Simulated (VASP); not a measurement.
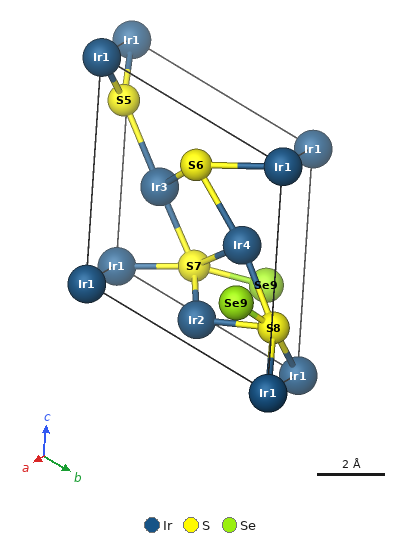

Figure 1. The input geometry (ball-and-stick view of the reduced cell, seen slightly off an axis; atoms are numbered from 1 in the order of the input). An atom can appear more than once, as a periodic image.

# Ir4SeS4: molecular dynamics (part 1 of 4)

The run: molecular dynamics of Ir4SeS4 (defect cell, 9 atoms in the cell). Method and program: Kohn-Sham DFT of a periodic cell, PBE, VASP PAW PBE potentials, recommended, no spin polarisation (VASP 6.6.1).

## OSZICAR
```
N       E                     dE             d eps       ncg     rms          rms(c)
DAV:   1     0.690463442231E+03    0.69046E+03   -0.29117E+04  1482   0.159E+03
DAV:   2     0.352665056733E+02   -0.65520E+03   -0.63412E+03  1489   0.454E+02
DAV:   3    -0.391487145829E+02   -0.74415E+02   -0.70716E+02  2156   0.139E+02
DAV:   4    -0.430613618046E+02   -0.39126E+01   -0.38010E+01  1940   0.322E+01
DAV:   5    -0.432388479437E+02   -0.17749E+00   -0.17617E+00  2117   0.664E+00    0.488E+01
RMM:   6    -0.420782213453E+02    0.11606E+01   -0.68569E+00  1484   0.162E+01    0.288E+01
RMM:   7    -0.441466340676E+02   -0.20684E+01   -0.10114E+01  1687   0.195E+01    0.176E+01
RMM:   8    -0.416094408633E+02    0.25372E+01   -0.31599E+00  1483   0.134E+01    0.271E+00
RMM:   9    -0.417521670410E+02   -0.14273E+00   -0.21199E+00  1685   0.543E+00    0.369E+00
RMM:  10    -0.416330327333E+02    0.11913E+00   -0.43608E-01  1601   0.378E+00    0.131E+00
RMM:  11    -0.416324036080E+02    0.62913E-03   -0.15198E-01  1799   0.158E+00    0.748E-01
RMM:  12    -0.416335482483E+02   -0.11446E-02   -0.37444E-02  1772   0.787E-01    0.562E-01
RMM:  13    -0.416320419199E+02    0.15063E-02   -0.14786E-02  1808   0.499E-01    0.202E-01
RMM:  14    -0.416320941134E+02   -0.52194E-04   -0.54096E-03  1965   0.257E-01    0.118E-01
RMM:  15    -0.416321199634E+02   -0.25850E-04   -0.10043E-03  1901   0.106E-01    0.520E-02
RMM:  16    -0.416321470135E+02   -0.27050E-04   -0.25646E-04  1793   0.515E-02    0.225E-02
RMM:  17    -0.416321467908E+02    0.22264E-06   -0.38018E-05  1031   0.243E-02
      1 T=   371. E= -.41248728E+02 F= -.41632147E+02 E0= -.41607551E+02  EK= 0.38342E+00 SP= 0.00E+00 SK= 0.00E+00
       N       E                     dE             d eps       ncg     rms          rms(c)
DAV:   1    -0.419630987250E+02   -0.33095E+00   -0.31419E-01  1748   0.243E+00    0.654E-01
RMM:   2    -0.419642832397E+02   -0.11845E-02   -0.15201E-02  1490   0.830E-01    0.375E-01
RMM:   3    -0.419646883992E+02   -0.40516E-03   -0.48210E-03  1896   0.365E-01    0.147E-01
RMM:   4    -0.419647526321E+02   -0.64233E-04   -0.11789E-03  1734   0.190E-01    0.105E-01
RMM:   5    -0.419646701672E+02    0.82465E-04   -0.27482E-04  1513   0.115E-01    0.606E-02
RMM:   6    -0.419646662697E+02    0.38975E-05   -0.13253E-04  1628   0.563E-02    0.276E-02
RMM:   7    -0.419646642715E+02    0.19983E-05   -0.39188E-05  1017   0.338E-02
      2 T=   690. E= -.41251598E+02 F= -.41964664E+02 E0= -.41940064E+02  EK= 0.71307E+00 SP= 0.00E+00 SK= 0.00E+00
       N       E                     dE             d eps       ncg     rms          rms(c)
DAV:   1    -0.425000206090E+02   -0.53535E+00   -0.74055E-02  1828   0.170E+00    0.310E-01
RMM:   2    -0.425012654133E+02   -0.12448E-02   -0.13373E-02  1520   0.589E-01    0.187E-01
RMM:   3    -0.425015649196E+02   -0.29951E-03   -0.32696E-03  1834   0.315E-01    0.106E-01
RMM:   4    -0.425015239695E+02    0.40950E-04   -0.66169E-04  1736   0.136E-01    0.753E-02
RMM:   5    -0.425014862072E+02    0.37762E-04   -0.15911E-04  1600   0.638E-02    0.438E-02
RMM:   6    -0.425014839826E+02    0.22246E-05   -0.10719E-04  1461   0.498E-02    0.222E-02
RMM:   7    -0.425014808566E+02    0.31260E-05   -0.32186E-05   937   0.326E-02
      3 T=  1205. E= -.41255692E+02 F= -.42501481E+02 E0= -.42476940E+02  EK= 0.12458E+01 SP= 0.00E+00 SK= 0.00E+00
       N       E                     dE             d eps       ncg     rms          rms(c)
DAV:   1    -0.431747608095E+02   -0.67328E+00   -0.11431E-02  2882   0.184E+00    0.706E-02
RMM:   2    -0.431749364159E+02   -0.17561E-03   -0.18369E-03  1484   0.255E-01    0.378E-02
RMM:   3    -0.431749600667E+02   -0.23651E-04   -0.30781E-04  1578   0.124E-01    0.369E-02
RMM:   4    -0.431749665533E+02   -0.64866E-05   -0.11466E-04  1435   0.550E-02    0.313E-02
RMM:   5    -0.431749668821E+02   -0.32887E-06   -0.12110E-05   840   0.244E-02
      4 T=  1852. E= -.41259878E+02 F= -.43174967E+02 E0= -.43150590E+02  EK= 0.19151E+01 SP= 0.00E+00 SK= 0.00E+00
       N       E                     dE             d eps       ncg     rms          rms(c)
DAV:   1    -0.439139293239E+02   -0.73896E+00   -0.14461E-02  2837   0.221E+00    0.617E-02
RMM:   2    -0.439141921908E+02   -0.26287E-03   -0.26790E-03  1482   0.310E-01    0.817E-02
RMM:   3    -0.439142163919E+02   -0.24201E-04   -0.33698E-04  1606   0.128E-01    0.718E-02
RMM:   4    -0.439142278838E+02   -0.11492E-04   -0.11934E-04  1421   0.542E-02    0.698E-02
RMM:   5    -0.439142279781E+02   -0.94302E-07   -0.18139E-05   861   0.257E-02
      5 T=  2564. E= -.41263314E+02 F= -.43914228E+02 E0= -.43890120E+02  EK= 0.26509E+01 SP= 0.00E+00 SK= 0.00E+00
       N       E                     dE             d eps       ncg     rms          rms(c)
DAV:   1    -0.446592256414E+02   -0.74500E+00   -0.19267E-02  2715   0.260E+00    0.145E-01
RMM:   2    -0.446595133362E+02   -0.28769E-03   -0.34425E-03  1482   0.345E-01    0.908E-02
RMM:   3    -0.446595326160E+02   -0.19280E-04   -0.46601E-04  1506   0.163E-01    0.769E-02
RMM:   4    -0.446595344214E+02   -0.18054E-05   -0.22867E-04  1761   0.806E-02    0.391E-02
RMM:   5    -0.446595396266E+02   -0.52051E-05   -0.43021E-05  1070   0.327E-02
      6 T=  3282. E= -.41265523E+02 F= -.44659540E+02 E0= -.44635789E+02  EK= 0.33940E+01 SP= 0.00E+00 SK= 0.00E+00
       N       E                     dE             d eps       ncg     rms          rms(c)
DAV:   1    -0.453684556299E+02   -0.70892E+00   -0.23666E-02  2815   0.287E+00    0.615E-02
RMM:   2    -0.453688648387E+02   -0.40921E-03   -0.41491E-03  1482   0.378E-01    0.764E-02
RMM:   3    -0.453688813958E+02   -0.16557E-04   -0.41454E-04  1555   0.150E-01    0.584E-02
RMM:   4    -0.453688970380E+02   -0.15642E-04   -0.16972E-04  1613   0.652E-02    0.644E-02
RMM:   5    -0.453688988464E+02   -0.18084E-05   -0.16443E-05   858   0.267E-02
      7 T=  3967. E= -.41266572E+02 F= -.45368899E+02 E0= -.45345527E+02  EK= 0.41023E+01 SP= 0.00E+00 SK= 0.00E+00
       N       E                     dE             d eps       ncg     rms          rms(c)
DAV:   1    -0.460174326687E+02   -0.64854E+00   -0.27478E-02  2820   0.315E+00    0.116E-01
RMM:   2    -0.460178014632E+02   -0.36879E-03   -0.40208E-03  1482   0.390E-01    0.143E-01
RMM:   3    -0.460178334243E+02   -0.31961E-04   -0.43707E-04  1580   0.151E-01    0.138E-01
RMM:   4    -0.460178520531E+02   -0.18629E-04   -0.17668E-04  1592   0.651E-02    0.150E-01
RMM:   5    -0.460178515425E+02    0.51068E-06   -0.44689E-05  1078   0.360E-02
      8 T=  4594. E= -.41266860E+02 F= -.46017852E+02 E0= -.45994821E+02  EK= 0.47510E+01 SP= 0.00E+00 SK= 0.00E+00
       N       E                     dE             d eps       ncg     rms          rms(c)
DAV:   1    -0.465950339875E+02   -0.57718E+00   -0.31139E-02  2852   0.338E+00    0.163E-01
RMM:   2    -0.465953812227E+02   -0.34724E-03   -0.41675E-03  1482   0.411E-01    0.117E-01
RMM:   3    -0.465953597449E+02    0.21478E-04   -0.64706E-04  1489   0.213E-01    0.826E-02
RMM:   4    -0.465953780430E+02   -0.18298E-04   -0.28203E-04  1798   0.960E-02    0.599E-02
RMM:   5    -0.465953857983E+02   -0.77554E-05   -0.63270E-05  1239   0.422E-02
      9 T=  5153. E= -.41266599E+02 F= -.46595386E+02 E0= -.46572650E+02  EK= 0.53288E+01 SP= 0.00E+00 SK= 0.00E+00
       N       E                     dE             d eps       ncg     rms          rms(c)
DAV:   1    -0.470982865394E+02   -0.50291E+00   -0.33399E-02  2869   0.352E+00    0.261E-01
RMM:   2    -0.470986687723E+02   -0.38223E-03   -0.45884E-03  1482   0.430E-01    0.109E-01
RMM:   3    -0.470987211419E+02   -0.52370E-04   -0.79058E-04  1487   0.231E-01    0.732E-02
RMM:   4    -0.470986974981E+02    0.23644E-04   -0.32394E-04  1684   0.119E-01    0.255E-02
RMM:   5    -0.470987065172E+02   -0.90191E-05   -0.99798E-05  1420   0.459E-02
     10 T=  5640. E= -.41266066E+02 F= -.47098707E+02 E0= -.47076342E+02  EK= 0.58326E+01 SP= 0.00E+00 SK= 0.00E+00
       N       E                     dE             d eps       ncg     rms          rms(c)
DAV:   1    -0.475277945794E+02   -0.42910E+00   -0.34291E-02  2940   0.376E+00    0.979E-02
RMM:   2    -0.475282146689E+02   -0.42009E-03   -0.45127E-03  1482   0.422E-01    0.883E-02
RMM:   3    -0.475282371590E+02   -0.22490E-04   -0.58188E-04  1525   0.181E-01    0.736E-02
RMM:   4    -0.475282561014E+02   -0.18942E-04   -0.23296E-04  1701   0.808E-02    0.836E-02
RMM:   5    -0.475282578094E+02   -0.17079E-05   -0.23390E-05   916   0.307E-02
     11 T=  6056. E= -.41265617E+02 F= -.47528258E+02 E0= -.47506243E+02  EK= 0.62626E+01 SP= 0.00E+00 SK= 0.00E+00
       N       E                     dE             d eps       ncg     rms          rms(c)
DAV:   1    -0.478838962679E+02   -0.35564E+00   -0.37211E-02  2900   0.383E+00    0.121E-01
RMM:   2    -0.478843353794E+02   -0.43911E-03   -0.48576E-03  1482   0.445E-01    0.103E-01
RMM:   3    -0.478843853507E+02   -0.49971E-04   -0.59711E-04  1570   0.172E-01    0.103E-01
RMM:   4    -0.478844083162E+02   -0.22965E-04   -0.23847E-04  1712   0.796E-02    0.119E-01
RMM:   5    -0.478844089392E+02   -0.62298E-06   -0.19444E-05   879   0.287E-02
     12 T=  6401. E= -.41265372E+02 F= -.47884409E+02 E0= -.47862573E+02  EK= 0.66190E+01 SP= 0.00E+00 SK= 0.00E+00
       N       E                     dE             d eps       ncg     rms          rms(c)
DAV:   1    -0.481656012908E+02   -0.28119E+00   -0.37330E-02  2892   0.399E+00    0.303E-01
RMM:   2    -0.481661326954E+02   -0.53140E-03   -0.60626E-03  1482   0.479E-01    0.859E-02
RMM:   3    -0.481662347082E+02   -0.10201E-03   -0.12743E-03  1503   0.261E-01    0.103E-01
RMM:   4    -0.481661425122E+02    0.92196E-04   -0.39621E-04  1689   0.136E-01    0.566E-02
RMM:   5    -0.481661511705E+02   -0.86583E-05   -0.10771E-04  1413   0.442E-02    0.426E-02
RMM:   6    -0.481661517868E+02   -0.61636E-06   -0.13167E-05   848   0.221E-02
     13 T=  6673. E= -.41265353E+02 F= -.48166152E+02 E0= -.48144159E+02  EK= 0.69008E+01 SP= 0.00E+00 SK= 0.00E+00
       N       E                     dE             d eps       ncg     rms          rms(c)
DAV:   1    -0.483705580832E+02   -0.20441E+00   -0.35691E-02  2892   0.400E+00    0.330E-01
RMM:   2    -0.483711605864E+02   -0.60250E-03   -0.64823E-03  1486   0.490E-01    0.801E-02
RMM:   3    -0.483712519169E+02   -0.91331E-04   -0.99859E-04  1510   0.228E-01    0.994E-02
RMM:   4    -0.483711897333E+02    0.62184E-04   -0.34875E-04  1692   0.123E-01    0.933E-02
RMM:   5    -0.483711967854E+02   -0.70521E-05   -0.88279E-05  1350   0.389E-02
     14 T=  6872. E= -.41265388E+02 F= -.48371197E+02 E0= -.48348703E+02  EK= 0.71058E+01 SP= 0.00E+00 SK= 0.00E+00
       N       E                     dE             d eps       ncg     rms          rms(c)
DAV:   1    -0.484961009498E+02   -0.12491E+00   -0.34711E-02  2924   0.403E+00    0.871E-02
RMM:   2    -0.484966674976E+02   -0.56655E-03   -0.62281E-03  1482   0.493E-01    0.213E-01
RMM:   3    -0.484967333846E+02   -0.65887E-04   -0.81015E-04  1762   0.171E-01    0.247E-01
RMM:   4    -0.484967557109E+02   -0.22326E-04   -0.21852E-04  1496   0.666E-02    0.285E-01
RMM:   5    -0.484967565289E+02   -0.81797E-06   -0.17766E-05   869   0.271E-02
     15 T=  6993. E= -.41265353E+02 F= -.48496757E+02 E0= -.48473489E+02  EK= 0.72314E+01 SP= 0.00E+00 SK= 0.00E+00
       N       E                     dE             d eps       ncg     rms          rms(c)
DAV:   1    -0.485400390681E+02   -0.43283E-01   -0.36752E-02  2925   0.412E+00    0.171E-01
RMM:   2    -0.485406210757E+02   -0.58201E-03   -0.63960E-03  1482   0.511E-01    0.236E-01
RMM:   3    -0.485406254869E+02   -0.44112E-05   -0.76875E-04  1512   0.209E-01    0.231E-01
RMM:   4    -0.485406587968E+02   -0.33310E-04   -0.36393E-04  1859   0.996E-02    0.281E-01
RMM:   5    -0.485406757975E+02   -0.17001E-04   -0.54781E-05  1205   0.352E-02    0.320E-01
RMM:   6    -0.485407636464E+02   -0.87849E-04   -0.23225E-04  1744   0.580E-02    0.488E-01
RMM:   7    -0.485408972783E+02   -0.13363E-03   -0.20515E-04  1726   0.561E-02    0.703E-01
RMM:   8    -0.485406684975E+02    0.22878E-03   -0.63229E-04  2140   0.900E-02    0.972E-02
RMM:   9    -0.485407875664E+02   -0.11907E-03   -0.10666E-03  2655   0.110E-01    0.488E-01
RMM:  10    -0.485406833223E+02    0.10424E-03   -0.14175E-04  1476   0.462E-02    0.241E-01
RMM:  11    -0.485406557579E+02    0.27564E-04   -0.19699E-04  1696   0.532E-02    0.391E-02
RMM:  12    -0.485406582212E+02   -0.24633E-05   -0.11416E-05   820   0.208E-02
     16 T=  7036. E= -.41265228E+02 F= -.48540658E+02 E0= -.48516537E+02  EK= 0.72754E+01 SP= 0.00E+00 SK= 0.00E+00
       N       E                     dE             d eps       ncg     rms          rms(c)
DAV:   1    -0.485018229245E+02    0.38833E-01   -0.34478E-02  2919   0.404E+00    0.108E+00
RMM:   2    -0.485024456018E+02   -0.62268E-03   -0.90879E-03  1482   0.553E-01    0.339E-01
RMM:   3    -0.485030187261E+02   -0.57312E-03   -0.22940E-03  1511   0.337E-01    0.214E-01
RMM:   4    -0.485025479503E+02    0.47078E-03   -0.73948E-04  1527   0.217E-01    0.557E-02
RMM:   5    -0.485025748992E+02   -0.26949E-04   -0.32625E-04  1793   0.814E-02    0.315E-02
RMM:   6    -0.485025709355E+02    0.39637E-05   -0.31693E-05   985   0.296E-02
     17 T=  6999. E= -.41265040E+02 F= -.48502571E+02 E0= -.48477782E+02  EK= 0.72375E+01 SP= 0.00E+00 SK= 0.00E+00
       N       E                     dE             d eps       ncg     rms          rms(c)
DAV:   1    -0.483842765919E+02    0.11830E+00   -0.34559E-02  2855   0.399E+00    0.898E-02
RMM:   2    -0.483849652838E+02   -0.68869E-03   -0.74474E-03  1482   0.540E-01    0.299E-01
RMM:   3    -0.483850409199E+02   -0.75636E-04   -0.86534E-04  1703   0.183E-01    0.347E-01
RMM:   4    -0.483850657050E+02   -0.24785E-04   -0.25392E-04  1663   0.773E-02    0.403E-01
RMM:   5    -0.483850667501E+02   -0.10451E-05   -0.14513E-05   856   0.236E-02
     18 T=  6886. E= -.41264649E+02 F= -.48385067E+02 E0= -.48359976E+02  EK= 0.71204E+01 SP= 0.00E+00 SK= 0.00E+00
       N       E                     dE             d eps       ncg     rms          rms(c)
DAV:   1    -0.481938901046E+02    0.19118E+00   -0.34549E-02  2791   0.389E+00    0.617E-01
RMM:   2    -0.481946598656E+02   -0.76976E-03   -0.81991E-03  1482   0.556E-01    0.755E-01
RMM:   3    -0.481956508498E+02   -0.99098E-03   -0.25047E-03  1737   0.260E-01    0.135E+00
RMM:   4    -0.481961796966E+02   -0.52885E-03   -0.12424E-03  1693   0.162E-01    0.343E-01
RMM:   5    -0.481947218796E+02    0.14578E-02   -0.17930E-03  1752   0.231E-01    0.140E-01
RMM:   6    -0.481947212207E+02    0.65890E-06   -0.27549E-04  1735   0.684E-02    0.120E-01
RMM:   7    -0.481947265806E+02   -0.53599E-05   -0.60363E-05  1230   0.308E-02
     19 T=  6702. E= -.41263976E+02 F= -.48194727E+02 E0= -.48169606E+02  EK= 0.69308E+01 SP= 0.00E+00 SK= 0.00E+00
       N       E                     dE             d eps       ncg     rms          rms(c)
DAV:   1    -0.479426581217E+02    0.25206E+00   -0.34350E-02  2732   0.383E+00    0.150E+00
RMM:   2    -0.479432723534E+02   -0.61423E-03   -0.91699E-03  1482   0.561E-01    0.564E-01
RMM:   3    -0.479442205543E+02   -0.94820E-03   -0.27206E-03  1489   0.370E-01    0.305E-01
RMM:   4    -0.479433527898E+02    0.86776E-03   -0.96368E-04  1496   0.266E-01    0.106E-01
RMM:   5    -0.479433859629E+02   -0.33173E-04   -0.40918E-04  1911   0.934E-02    0.285E-02
RMM:   6    -0.479433787364E+02    0.72265E-05   -0.39357E-05  1026   0.324E-02
     20 T=  6460. E= -.41263017E+02 F= -.47943379E+02 E0= -.47918281E+02  EK= 0.66804E+01 SP= 0.00E+00 SK= 0.00E+00
```

## Parts of OUTCAR
```
PREC = Accurate
   ENCUT = 520
   EDIFF = 1E-5
   ISMEAR = -1
   LREAL = F
   LASPH = T
   NELM = 100
   ISIF = 2
   GGA = PE
   IBRION = 0
   NSW = 20
   POTIM = 1.0
   TEBEG = 300.0
   ISYM = 0
   NELMIN = 4

 ion  position               nearest neighbor table
   1  0.005  0.012  0.003-   5 2.40   7 2.41   5 2.50   8 2.53   8 2.61   6 2.73   4 2.80   3 2.82
                             9 2.95
   2  0.525  0.456  0.950-   9 2.18   7 2.31   8 2.44   7 2.45   6 2.66   6 2.70   4 2.72   5 2.73
                             9 2.98   3 3.32
   3  0.242  0.774  0.519-   8 2.56   6 2.58   9 2.59   7 2.62   8 2.62   6 2.71   1 2.82   5 2.85
                             2 3.32
   4  0.774  0.219  0.483-   9 2.06   5 2.46   8 2.68   2 2.72   5 2.73   7 2.80   1 2.80   6 2.80
                             9 2.88   7 2.93
   5  0.046  0.637  0.218-   1 2.40   4 2.46   1 2.50   2 2.73   4 2.73   3 2.85
   6  0.523  0.109  0.239-   3 2.58   2 2.66   2 2.70   3 2.71   1 2.73   4 2.80
   7  0.430  0.899  0.789-   9 2.27   2 2.31   1 2.41   2 2.45   3 2.62   4 2.80   4 2.93
   8  0.955  0.409  0.767-   9 1.71   2 2.44   1 2.53   3 2.56   1 2.61   3 2.62   4 2.68
   9  0.801  0.687  0.705-   8 1.71   4 2.06   2 2.18   7 2.27   3 2.59   4 2.88   1 2.95   2 2.98

IMPORTANT INFORMATION: All symmetrisations will be switched off!
NOSYMM: (Re-)initialisation of all symmetry stuff for point group C_1.
```

Timing: the PBE dynamics run behind this (9 atoms in its input) needed 9.5 min of wall time on one MPI rank of Intel Xeon 6975P-C (Granite Rapids). Launch command: `mpirun -np 1 vasp_std > vasp.out`. The host was shared, so the time is rough.
